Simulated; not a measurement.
Run report: AlGaAsN, single-point calculation

AlGaAsN (4 atoms in the cell), computed with DFT PBE, scalar-relativistic, plane waves, PAW, no spin polarisation.

Figures and captions count atoms from 1; the log counts them from 0 in places.

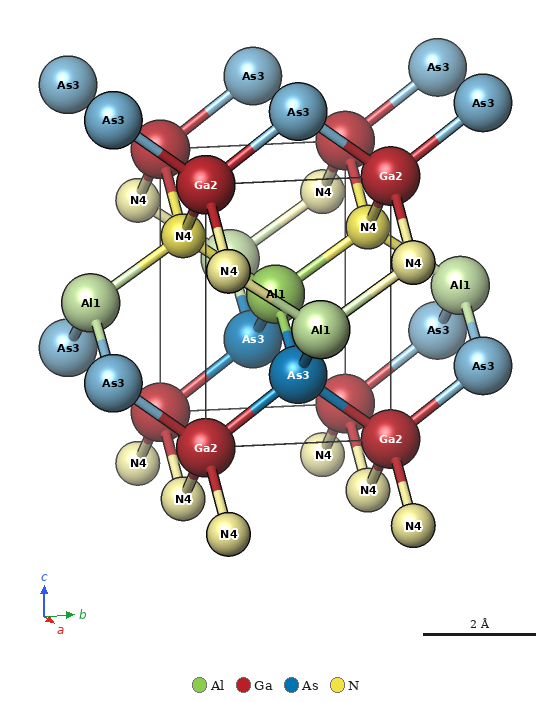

Figure 1. The structure (ball-and-stick view of the cell of the calculation, seen slightly off an axis; neighbours outside the cell are drawn fainter; atoms are numbered from 1 in the order of the input). Near neighbours in the crystal (not all of them lie inside the picture): Al has 2 As at 2.06 Å and 2 N at 2.06 Å; Ga has 2 As at 2.12 Å and 2 N at 2.12 Å; As has 2 Al at 2.06 Å and 2 Ga at 2.12 Å; N has 2 Al at 2.06 Å and 2 Ga at 2.12 Å.

The input:
```yaml
crystal:
  lattice:
    - [3.4194213412, 0.0, 0.0]
    - [0.0, 3.4194213412, 0.0]
    - [0.0, 0.0, 4.8161598266]
  atoms:
    - { symbol: Al, position: [0.5, 0.5, 0.5] }
    - { symbol: Ga, position: [0.0, 0.0, 0.0] }
    - { symbol: As, position: [0.0, 0.5, 0.26173519] }
    - { symbol: "N", position: [0.5, 0.0, 0.73826481] }
basis:
  ecutwfc: 420
kpoints:
  mp_grid: { grid: [6, 6, 4] }
hamiltonian:
  xc: pbe
scf:
  occupations: { method: gaussian, width: 0.1 }
output:
  forces: true
  stress: true
  eigenvalues: true
```

Run on 2 threads of Intel Xeon @ 2.90GHz (Ice Lake), 192 GiB of memory available, shared host.

Command:
```bash
dft run input.yaml --threads 2 --pin off --max-ram 6144MiB --backend cpu --events-out ev --progress --plain --runs-dir out
```

Log:
```
Engine: dft, x86_64-unknown-linux-gnu
Pseudopotentials: kind: paw
Pseudopotential: Al, paw, valence charge 3, recommended cutoff 420 eV (normal), Al.paw
Pseudopotential: Ga, paw, valence charge 13, recommended cutoff 420 eV (normal), Ga.paw
Pseudopotential: As, paw, valence charge 15, recommended cutoff 420 eV (normal), As.paw
Pseudopotential: N, paw, valence charge 5, recommended cutoff 420 eV (normal), N.paw
Functional definition: PBE
  parameter kappa = 0.804
  parameter beta = 0.06672455060314922
  exchange = pbe_x(kappa = kappa, mu = beta*pi^2/3)
  correlation = pbe_c(beta = beta)
Crystal: 4 atoms, lattice volume = 56.313 Å³
Basis set: ecut = 420 eV, 1085 PW (Γ), exchange–correlation on 48×48×72 points (8 copies of the dense FFT grid, shifted against one another)
Bands: 22, of which v1, the nominal top of the filled ones, is band 18 counted from 1 (17 counted from 0)
Symmetry: 4 space group operations
Space group: Pmm2 (ITA 25), of the structure as read, at distance tolerance 3.8e-5 Å
k-points: 48 of 144 (time reversal used)
Non-local potential: Al, projectors of the file, l = 0: 2, l = 1: 2, l = 2: 1
Non-local potential: Ga, projectors of the file, l = 0: 2, l = 1: 2, l = 2: 3, l = 3: 1
Non-local potential: As, projectors of the file, l = 0: 2, l = 1: 2, l = 2: 3, l = 3: 1
Non-local potential: N, projectors of the file, l = 0: 2, l = 1: 2, l = 2: 1
PAW form: soft (Blöchl's): semilocal exchange-correlation on the pseudo side does not see the compensation charge
PAW one-centre angular grid: Al, 110 points (default); XC on 64 Gauss nodes
PAW one-centre angular grid: Ga, 590 points (default); XC on 64 Gauss nodes
PAW one-centre angular grid: As, 590 points (default); XC on 64 Gauss nodes
PAW one-centre angular grid: N, 110 points (default); XC on 64 Gauss nodes
Initial density: superposition of atomic densities (neutral atoms: chi_scale 0, normalization atom), corrected by the library's trained network
Initial wavefunctions: pseudopotential atomic-orbital guess
Functional: x = pbe(κ = 0.804, μ = 0.2195149727645171), c = pbe(β = 0.06672455060314922)
SCF iter   1: F=—  HF=-9559.022744 eV  |F-HF|=—  |Δ(HF+E_count)|=         —  Δρ=2.06e-3  dr2=1.63e-3  ethr=1.77e-3  ⟨swp⟩=5.8  Hψ=5092  notcnv=0
preconditioner: auto → none  [insulator: Δε(μ)=0.626 eV  Ē_g=14.070 eV  σ=0.100 eV  W_gap=1.00  n_scr=14 (ndim 8)  ℏωp=25.2 eV  f_vac=0.000  D(μ)=0.00/eV (n_scr^D=0)  ε∞_Penn≈4.2]
SCF iter   2: F=—  HF=-9559.023268 eV  |F-HF|=—  |Δ(HF+E_count)|=   5.23e-4  Δρ=8.34e-4  dr2=1.97e-4  ethr=4.53e-6  ⟨swp⟩=2.0  Hψ=1943  notcnv=0
SCF iter   3: F=—  HF=-9559.023449 eV  |F-HF|=—  |Δ(HF+E_count)|=   1.81e-4  Δρ=1.95e-4  dr2=1.61e-5  ethr=5.47e-7  ⟨swp⟩=2.4  Hψ=1617  notcnv=0
SCF iter   4: F=—  HF=-9559.023480 eV  |F-HF|=—  |Δ(HF+E_count)|=   3.15e-5  Δρ=4.75e-5  dr2=1.62e-6  ethr=4.47e-8  ⟨swp⟩=2.4  Hψ=1628  notcnv=0
iter 5 did not close the SCF: its close was put off for the readings that it lacked (scf_convergence_deferred on its scf_iter line)
SCF iter   5: F=-9559.023481 eV  HF=-9559.023481 eV  |F-HF|=1.82e-9  |Δ(HF+E_count)|=   7.63e-7  Δρ=1.20e-5  dr2=8.49e-8  ethr=4.49e-9  ⟨swp⟩=2.4  Hψ=1610  notcnv=0
SCF iter   6: F=-9559.023481 eV  HF=-9559.023481 eV  |F-HF|=2.48e-9  |Δ(HF+E_count)|=   3.26e-8  Δρ=3.02e-6  dr2=3.32e-9  ethr=2.36e-10  ⟨swp⟩=3.1  Hψ=3880  notcnv=0
SCF 1 converged in 6 iterations: F = -9559.023481 eV  dr2 = 3.32e-9
  greatest PAW one-centre occupation: 0.999 electrons in one spin orbital (limit 2), on the As atom at site 2 (counted from 0), in its partial waves of l = 2
```

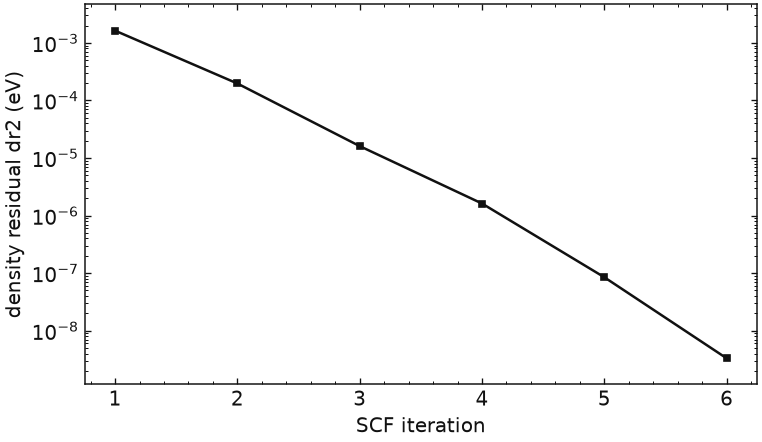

Figure 2. Convergence of the self-consistent field: density residual dr2 against the SCF iteration. The residual falls at every step.

```
SCF converged after 6 iterations
Free energy (F): -9559.023481 eV
Harris-Foulkes:  -9559.023481 eV  (|F-HF|=2.48e-9)
Internal energy: -9559.023481 eV  (E = F + TS)
E sigma→0 (E₀):  -9559.023481 eV
Entropy (-TS):   -0.000000 eV (-0.000 meV/atom)
Fermi energy:    10.336829 eV
--- Per-component energies (eV) ---
  E_band       = -222.988227
  E_kinetic    = 385.025191
  E_local      = -4211.064716  (includes V_loc(G=0)·N_el)
  E_nonlocal   = -188.855510
  E_hartree    = 2120.912074
  E_xc         = -254.487556
  E_vxc        = -250.878821  (∫ρ·V_xc dr)
  E_paw        = -4417.510599  (= ΣΔE_a)
  E_vpaw       = -199.036220  (= ΣTr[D̂ρ^β])
  E_aug_tail   = -0.000077  (compensation charges beyond the density's cutoff)
  E_ewald      = -2993.042289
  E_smearing   = -0.000000  (= −TS)
  E_closure    = -0.000000  (closes the sum)
  Σ components = -9559.023481   (vs F -9559.023481, Δ=0.00e0)
--- Forces (eV/Å), atoms counted from 1 ---
  atom   1  Al     0.00000000     0.00000000     8.66447061
  atom   2  Ga     0.00000000     0.00000000    -6.65603155
  atom   3  As     0.00000000     0.00000000    -1.77051341
  atom   4  N      0.00000000     0.00000000    -0.23792789
  max |Σ_I F_I| component: 2.24e-6 eV/Å
--- Stress (GPa, compression-positive) ---
       45.530397       0.000000       0.000000
        0.000000      31.041196       0.000000
        0.000000       0.000000      33.245048
  P = ⅓ Tr σ = 36.6055 GPa (366.055 kbar)
--- Band table (eV; the first three rows and the last of 48) ---
  k-point 0: bands = ["-24.7511", "-24.7501", "-24.7304", "-24.7054", "-24.6979", "-4.9753", "-4.7555", "-4.6101", "-4.4207", "-4.3873", "-4.3544", "-1.7330", "3.4596", "7.2372", "7.2877", "9.5752", "9.9745", "10.0250", "11.2418", "13.3759", "13.9773", "16.7448"]
  k-point 1: bands = ["-24.7511", "-24.7501", "-24.7305", "-24.7054", "-24.6979", "-4.9825", "-4.6118", "-4.4944", "-4.3888", "-4.3828", "-4.3544", "-2.3844", "4.2060", "7.5348", "7.5691", "8.5218", "9.4154", "9.5022", "12.0748", "13.7086", "14.8122", "16.7137"]
  k-point 2: bands = ["-24.7511", "-24.7501", "-24.7305", "-24.7053", "-24.6979", "-4.9845", "-4.6136", "-4.4351", "-4.3903", "-4.3544", "-3.8197", "-3.3001", "5.0983", "7.5138", "8.1222", "8.2715", "8.4487", "8.7351", "13.1648", "13.9610", "15.3150", "16.1001"]
  k-point 47: bands = ["-24.7531", "-24.7353", "-24.7344", "-24.7036", "-24.6978", "-4.9001", "-4.6935", "-4.4529", "-4.4449", "-4.3421", "-2.2749", "-0.5270", "3.3561", "4.2410", "5.8125", "6.0373", "6.4101", "6.4350", "13.3621", "15.7232", "16.7139", "17.1965"]
```

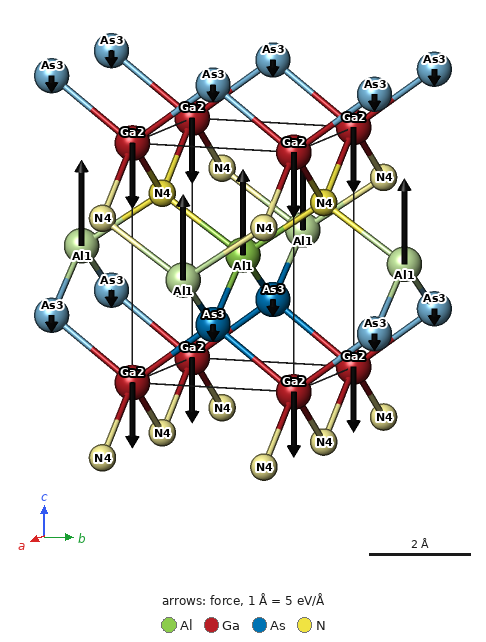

Figure 3. Forces on the atoms as black arrows (ball-and-stick view of the cell of the calculation, seen slightly off an axis; neighbours outside the cell are drawn fainter; atoms are numbered from 1 in the order of the input); the smallest are left out. The largest act on Al1 (8.66 eV/Å); Ga2 (6.66 eV/Å). The geometry is not a stationary point of this energy.

Results in brief:

| quantity | value |
| --- | --- |
| outcome | converged |
| space group (tolerance 0.01 Å) | Pmm2 (25) |
| electrons treated | 36 |
| free energy | −9559.0235 eV |
| Fermi energy | 10.337 eV |
| gap on the k-point mesh | 0.62 eV |
| pressure | 36.61 GPa |
| largest force (length of the vector) | 8.664 eV/Å |
| wall time | 3.2 s (CPU time 5.9 s) |
| peak memory | 0.44 GiB |

The cell is under a pressure of 37 GPa at this level, so it is not at its equilibrium volume.
